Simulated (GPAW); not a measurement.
AgF: property calculation

The run: property calculation of AgF, SMILES [F][Ag]. Method and program: PBE/dzp, RKS, scalar-relativistic datasets (GPAW 26.7.0).

The geometry comes from this level: PBE0-D4/def2-TZVP.

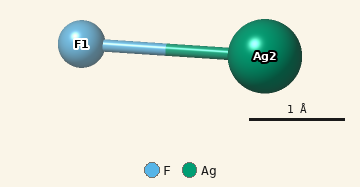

**Figure 1.** The structure (ball-and-stick view, seen at a tilt; atoms are numbered from 1 in the order of the input). Sticks mark near contacts. Bond lengths as drawn: Ag–F 1.99 Å.

The input (run_sp.py):
```python
import numpy as np
from ase.io import read
from ase.units import Debye
from gpaw import GPAW

# Set up the molecule
atoms = read("run.xyz")
atoms.center(vacuum=4.5)

# Calculator
gpaw_calc = GPAW(mode="lcao",
                 basis="dzp",
                 h=0.18,
                 xc="PBE",
                 occupations={"name": "fermi-dirac", "width": 0.01},
                 maxiter=150,
                 txt="-")
atoms.calc = gpaw_calc

energy = atoms.get_potential_energy()
print(f"Energy = {energy:.5f} eV")
forces = atoms.get_forces()
print("Forces (eV/Ang)")
for symbol, f in zip(atoms.symbols, forces):
    print(f'{symbol:2} {f[0]:9.4f} {f[1]:9.4f} {f[2]:9.4f}')
dipole = atoms.get_dipole_moment() / Debye
print(f"Dipole                  {np.linalg.norm(dipole):.3f} D")
homo, lumo = gpaw_calc.get_homo_lumo()
print(f"HOMO                    {homo:.3f} eV")
print(f"LUMO                    {lumo:.3f} eV")
print(f"Gap = {lumo - homo:.3f} eV")
```

File run.xyz:
```
2

F      0.860000    -0.334300     0.425600
Ag    -0.830500     0.274100    -0.421500
```

Machine: 1 thread of Arm Neoverse V2, 24 GiB of memory available, shared host.

Launched with:
```bash
python3 run_sp.py
```

Log:
```
__  _  _
 | _ |_)|_||  |
 |__||  | ||/\| - 26.7.0

units:  Angstrom and eV
cores:  1
OpenMP: False

Versions:
  Python: 3.12.14
  ASE:    3.29.0
  Numpy:  2.5.5
  Scipy:  1.18.1
  Libxc:  7.0.0

        _gpaw.cpython-312-aarch64-linux-gnu.so

Input parameters:
  mode=LCAO(),
  basis={'default': 'dzp'},
  h=0.18,
  maxiter=150,
  occupations=Occupations(name='fermi-dirac', width=0.01),
  xc=XC(name='PBE')
       .-------------------------.
      /|                         |
     / |                         |
    /  |                         |
   /   |                         |
  /    |                         |
 *     |                         |
 |     |                         |
 |     |                         |
 |     |       Ag  F             |
 |     |                         |
 |     |                         |
 |     .-------------------------.
 |    /                         /
 |   /                         /
 |  /                         /
 | /                         /
 |/                         /
 *-------------------------*

Atoms  # Å, Bohr magnetons
|   | symbol |        x |        y |        z |    initial magnetic moments |
|---|--------|----------|----------|----------|-----------------------------|
| 0 |      F | 6.190500 | 4.500000 | 5.347100 | ( 0.0000,  0.0000,  0.0000) |
| 1 |     Ag | 4.500000 | 5.108400 | 4.500000 | ( 0.0000,  0.0000,  0.0000) |

Unit cell  # Å
| periodic |         x |        y |        z |   lengths |    angles |
|----------|-----------|----------|----------|-----------|-----------|
|       no | 10.690500 | 0.000000 | 0.000000 | 10.690500 | 90.000000 |
|       no |  0.000000 | 9.608400 | 0.000000 |  9.608400 | 90.000000 |
|       no |  0.000000 | 0.000000 | 9.847100 |  9.847100 | 90.000000 |

Number of symmetries: 1
Symmetry operations  # r_c * U_cc + t_c -> r_c
|   | kind |            matrix            |
|---|------|------------------------------|
| 0 |  E   |  1, 0, 0,  0, 1, 0,  0, 0, 1 |

BZ-sampling:
  Number of BZ points: 1
  Number of IBZ points: 1

  Monkhorst-Pack size: [1, 1, 1]
  Monkhorst-Pack shift: [0, 0, 0]

K-points  # in reciprocal-cell coordinates
|   |                                coordinates |     weight |
|---|--------------------------------------------|------------|
| 0 | (  0.00000000,   0.00000000,   0.00000000) | 1.00000000 |

basis functions: 40
Spin-components: 1 (collinear spins)
Bands:           16
Projectors:      11
Spin-degeneracy: 2
Datatype:        <class 'float'>

  Storage: CPU
  Wave functions: 5_120 bytes (5_120 per core)

Parallelization:
  kpt:    1
  domain: 1
  band:   1

Density:
  Valence electrons: 24.0
  Components: 1
  Grid points: [60 52 56]
  Charge: 0.0  # |e|

Potential:
  Grid points: [60 52 56]

species:
  F:
    name:    Fluorine
    Z:       9.0
    valence: 7
    core:    2
    charge:  0.0  # [|e|]
    file:    F.PBE.gz
    compensation charges:
      type: gauss
      rc: 0.20  # [Å]
      lmax: 2
    cutoffs:
      filter: 1.14  # [Å]
      core: 0.74  # [Å]
    projectors
    | kind |    occ | energy [eV] | rcut [Å] |
    |------|--------|-------------|----------|
    |   2s |  2.000 |     -29.898 |    0.635 |
    |   2p |  5.000 |     -11.110 |    0.635 |
    |    s |        |      -2.687 |    0.635 |
    |    p |        |      16.102 |    0.635 |
    |    d |        |       0.000 |    0.635 |

    LCAO basis set for F:
      Name: dzp
      File: F.dzp.basis.gz
      Number of radial functions: 5
      Number of spherical harmonics: 13
        l=0, rc=3.8594 Bohr: 2s-sz confined orbital
        l=1, rc=4.8750 Bohr: 2p-sz confined orbital
        l=0, rc=2.0156 Bohr: 2s-dz split-valence wave
        l=1, rc=2.6094 Bohr: 2p-dz split-valence wave
        l=2, rc=4.8750 Bohr: d-type Gaussian polarization
      Number of RI-basis functions 0

  Ag:
    name:    Silver
    Z:       47.0
    valence: 17
    core:    30
    charge:  0.0  # [|e|]
    file:    Ag.PBE.gz
    compensation charges:
      type: gauss
      rc: 0.40  # [Å]
      lmax: 2
    cutoffs:
      filter: 2.35  # [Å]
      core: 2.19  # [Å]
    projectors
    | kind |    occ | energy [eV] | rcut [Å] |
    |------|--------|-------------|----------|
    |   5s |  1.000 |      -4.401 |    1.286 |
    |   4p |  6.000 |     -58.577 |    1.328 |
    |   5p |  0.000 |      -0.738 |    1.328 |
    |   4d | 10.000 |      -7.446 |    1.180 |
    |    s |        |      22.811 |    1.286 |
    |    d |        |      19.766 |    1.180 |

    LCAO basis set for Ag:
      Name: dzp
      File: Ag.dzp.basis.gz
      Number of radial functions: 9
      Number of spherical harmonics: 27
        l=0, rc=9.2812 Bohr: 5s-sz confined orbital
        l=1, rc=3.3750 Bohr: 4p-sz confined orbital
        l=1, rc=14.2344 Bohr: 5p-sz confined orbital
        l=2, rc=5.4531 Bohr: 4d-sz confined orbital
        l=0, rc=5.5156 Bohr: 5s-dz split-valence wave
        l=1, rc=2.3281 Bohr: 4p-dz split-valence wave
        l=1, rc=8.7656 Bohr: 5p-dz split-valence wave
        l=2, rc=3.2656 Bohr: 4d-dz split-valence wave
        l=1, rc=9.2812 Bohr: p-type Gaussian polarization
      Number of RI-basis functions 0

Reference energy: -147311.907139  # eV

eigensolver:
  <gpaw.new.lcao.eigensolver.LCAOEigensolver object at 0xffe1c264d8e0>
density mixing:
  MSR1-Mixer
  Pratt-step length: 0.05
  Maximum mixing coefficient: 0.75
  Old densities: 10
  SVD Regularization: 0.005
  Good broyden scale: 1.0
  Trust region scale: 1.0
  Backstep threshold: 4.0
  History deletion threshold: 6.0
  Fourier metric: weight=20.0, sigma=0.015

occupation numbers:
  Fermi-Dirac:
    width: 0.0100  # eV

FastPoissonSolver using
    Stencil: 6*3+1=19 point O(h^6) finite-difference Laplacian
    FFT axes: []
    FST axes: [np.int64(1), np.int64(2), np.int64(0)]

xc functional:
  name: PBE with 2 nearest neighbor stencil
interpolation: tri-quintic # 5. degree polynomial

       .-------------------------.
      /|                         |
     / |                         |
    /  |                         |
   /   |                         |
  /    |                         |
 *     |                         |
 |     |                         |
 |     |                         |
 |     |       Ag  F             |
 |     |                         |
 |     |                         |
 |     .-------------------------.
 |    /                         /
 |   /                         /
 |  /                         /
 | /                         /
 |/                         /
 *-------------------------*

Atoms  # Å, Bohr magnetons
|   | symbol |        x |        y |        z |    initial magnetic moments |
|---|--------|----------|----------|----------|-----------------------------|
| 0 |      F | 6.190500 | 4.500000 | 5.347100 | ( 0.0000,  0.0000,  0.0000) |
| 1 |     Ag | 4.500000 | 5.108400 | 4.500000 | ( 0.0000,  0.0000,  0.0000) |

Unit cell  # Å
| periodic |         x |        y |        z |   lengths |    angles |
|----------|-----------|----------|----------|-----------|-----------|
|       no | 10.690500 | 0.000000 | 0.000000 | 10.690500 | 90.000000 |
|       no |  0.000000 | 9.608400 | 0.000000 |  9.608400 | 90.000000 |
|       no |  0.000000 | 0.000000 | 9.847100 |  9.847100 | 90.000000 |

Number of symmetries: 1
Symmetry operations  # r_c * U_cc + t_c -> r_c
|   | kind |            matrix            |
|---|------|------------------------------|
| 0 |  E   |  1, 0, 0,  0, 1, 0,  0, 0, 1 |

BZ-sampling:
  Number of BZ points: 1
  Number of IBZ points: 1

  Monkhorst-Pack size: [1, 1, 1]
  Monkhorst-Pack shift: [0, 0, 0]

K-points  # in reciprocal-cell coordinates
|   |                                coordinates |     weight |
|---|--------------------------------------------|------------|
| 0 | (  0.00000000,   0.00000000,   0.00000000) | 1.00000000 |

basis functions: 40
Spin-components: 1 (collinear spins)
Bands:           16
Projectors:      11
Spin-degeneracy: 2
Datatype:        <class 'float'>

  Storage: CPU
  Wave functions: 5_120 bytes (5_120 per core)

Parallelization:
  kpt:    1
  domain: 1
  band:   1

Density:
  Valence electrons: 24.0
  Components: 1
  Grid points: [60 52 56]
  Charge: 0.0  # |e|

Potential:
  Grid points: [60 52 56]

species:
  F:
    name:    Fluorine
    Z:       9.0
    valence: 7
    core:    2
    charge:  0.0  # [|e|]
    file:    F.PBE.gz
    compensation charges:
      type: gauss
      rc: 0.20  # [Å]
      lmax: 2
    cutoffs:
      filter: 1.14  # [Å]
      core: 0.74  # [Å]
    projectors
    | kind |    occ | energy [eV] | rcut [Å] |
    |------|--------|-------------|----------|
    |   2s |  2.000 |     -29.898 |    0.635 |
    |   2p |  5.000 |     -11.110 |    0.635 |
    |    s |        |      -2.687 |    0.635 |
    |    p |        |      16.102 |    0.635 |
    |    d |        |       0.000 |    0.635 |

    LCAO basis set for F:
      Name: dzp
      File: F.dzp.basis.gz
      Number of radial functions: 5
      Number of spherical harmonics: 13
        l=0, rc=3.8594 Bohr: 2s-sz confined orbital
        l=1, rc=4.8750 Bohr: 2p-sz confined orbital
        l=0, rc=2.0156 Bohr: 2s-dz split-valence wave
        l=1, rc=2.6094 Bohr: 2p-dz split-valence wave
        l=2, rc=4.8750 Bohr: d-type Gaussian polarization
      Number of RI-basis functions 0

  Ag:
    name:    Silver
    Z:       47.0
    valence: 17
    core:    30
    charge:  0.0  # [|e|]
    file:    Ag.PBE.gz
    compensation charges:
      type: gauss
      rc: 0.40  # [Å]
      lmax: 2
    cutoffs:
      filter: 2.35  # [Å]
      core: 2.19  # [Å]
    projectors
    | kind |    occ | energy [eV] | rcut [Å] |
    |------|--------|-------------|----------|
    |   5s |  1.000 |      -4.401 |    1.286 |
    |   4p |  6.000 |     -58.577 |    1.328 |
    |   5p |  0.000 |      -0.738 |    1.328 |
    |   4d | 10.000 |      -7.446 |    1.180 |
    |    s |        |      22.811 |    1.286 |
    |    d |        |      19.766 |    1.180 |

    LCAO basis set for Ag:
      Name: dzp
      File: Ag.dzp.basis.gz
      Number of radial functions: 9
      Number of spherical harmonics: 27
        l=0, rc=9.2812 Bohr: 5s-sz confined orbital
        l=1, rc=3.3750 Bohr: 4p-sz confined orbital
        l=1, rc=14.2344 Bohr: 5p-sz confined orbital
        l=2, rc=5.4531 Bohr: 4d-sz confined orbital
        l=0, rc=5.5156 Bohr: 5s-dz split-valence wave
        l=1, rc=2.3281 Bohr: 4p-dz split-valence wave
        l=1, rc=8.7656 Bohr: 5p-dz split-valence wave
        l=2, rc=3.2656 Bohr: 4d-dz split-valence wave
        l=1, rc=9.2812 Bohr: p-type Gaussian polarization
      Number of RI-basis functions 0

Reference energy: -147311.907139  # eV

eigensolver:
  <gpaw.new.lcao.eigensolver.LCAOEigensolver object at 0xffe1b86b1370>
density mixing:
  MSR1-Mixer
  Pratt-step length: 0.05
  Maximum mixing coefficient: 0.75
  Old densities: 10
  SVD Regularization: 0.005
  Good broyden scale: 1.0
  Trust region scale: 1.0
  Backstep threshold: 4.0
  History deletion threshold: 6.0
  Fourier metric: weight=20.0, sigma=0.015

occupation numbers:
  Fermi-Dirac:
    width: 0.0100  # eV

FastPoissonSolver using
    Stencil: 6*3+1=19 point O(h^6) finite-difference Laplacian
    FFT axes: []
    FST axes: [np.int64(1), np.int64(2), np.int64(0)]

xc functional:
  name: PBE with 2 nearest neighbor stencil
interpolation: tri-quintic # 5. degree polynomial

Initialization done in: 2.349 s

convergence criteria:
- Maximum [total energy] change in last 3 cyles: 0.0005 eV / valence electron
- Maximum integral of absolute [dens]ity change: 0.0001 electrons / valence electron
- Maximum integral of absolute [eigenst]ate change: 4e-08 eV^2 / valence electron
maximum number of iterations: 150

SCF iterations
|iter     |     time |      energy | eigst |  dens |
|---------|----------|-------------|-------|-------|
|iter:   1| 00:00:02 |   -4.087185 |      c|       |
|iter:   2| 00:00:03 |   -3.915847 |      c| -1.33 |
|iter:   3| 00:00:03 |   -3.331149 |      c| -1.37 |
|iter:   4| 00:00:03 |   -3.291959 |      c| -1.70 |
|iter:   5| 00:00:04 |   -3.266564 |      c| -1.94 |
|iter:   6| 00:00:04 |   -3.264676 |      c| -2.49 |
|iter:   7| 00:00:04 |   -3.264531c|      c| -2.92 |
|iter:   8| 00:00:05 |   -3.264528c|      c| -3.86 |
|iter:   9| 00:00:05 |   -3.264527c|      c| -4.23c|

Converged in 9 steps
SCF loop duration: 2.763 s (0.307 s/step)
Energy contributions relative to reference atoms: (reference = -147311.907139)

Energy contributions:
  Kinetic:          15.850559
  Coulomb:         -12.500279
  Zero:              0.190567
  External:          0.000000
  Xc:               -6.805374
  Entropy:          -0.000000
  Spinorbit:         0.000000
  ----------------------------
  Free energy:      -3.264527
  Extrapolated:     -3.264527

dipole moment: (-0.877212, 0.316469, -0.440403)  # |e|*Ang

Fermi level: -4.510
Eigenvalues  # (at kpt = [0.000, 0.000, 0.000])
| band index |      eig [eV] | occ [0-2] |
|------------|---------------|-----------|
|          0 |       -58.813 |     2.000 |
|        ... |               |           |
|          4 |        -8.997 |     2.000 |
|          5 |        -8.016 |     2.000 |
|          6 |        -8.016 |     2.000 |
|          7 |        -7.476 |     2.000 |
|          8 |        -7.475 |     2.000 |
|          9 |        -6.049 |     2.000 |
|         10 |        -5.985 |     2.000 |
|         11 |        -5.984 |     2.000 |
|         12 |        -3.716 |     0.000 |
|         13 |        -0.303 |     0.000 |
|         14 |        -0.301 |     0.000 |
|         15 |         0.898 |     0.000 |

Gap: 2.269 eV
Transition (v -> c):
  (s=0, k=0, n=11, [0.00, 0.00, 0.00]) -> (s=0, k=0, n=12, [0.00, 0.00, 0.00])
No difference between direct/indirect transitions
vacuum-level: 0.000  # V
Energy = -3.26453 eV

Forces  # eV/Ang
|        x |       y |        z |
|----------|---------|----------|
| -0.02390 | 0.01909 |  0.09049 |  # F    0
| -0.04368 | 0.01337 | -0.02258 |  # Ag   1

Force computation time: 0.098  # s
Forces (eV/Ang)
F    -0.0239    0.0191    0.0905
Ag   -0.0437    0.0134   -0.0226
Dipole                  4.954 D
HOMO                    -5.984 eV
LUMO                    -3.716 eV
Gap = 2.269 eV
```

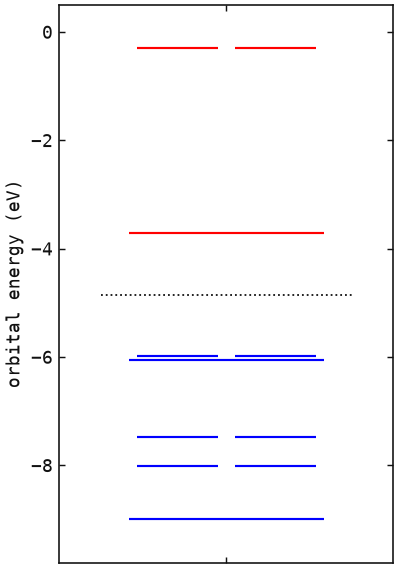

**Figure 2.** Orbital energies near the frontier; the dotted line parts filled from empty levels, and levels within 0.02 eV of each other stand side by side. Highest filled −5.98 eV, lowest empty −3.72 eV, 2.26 eV apart.

Summary:

- outcome: converged
- energy relative to the program's reference atoms: −3.2645 eV
- basis functions: 40
- largest force: 0.096 eV/Å
- HOMO: −5.98 eV
- LUMO: −3.72 eV
- dipole moment: 4.95 D
- wall time: 5.7 s
- peak memory: 0.47 GiB
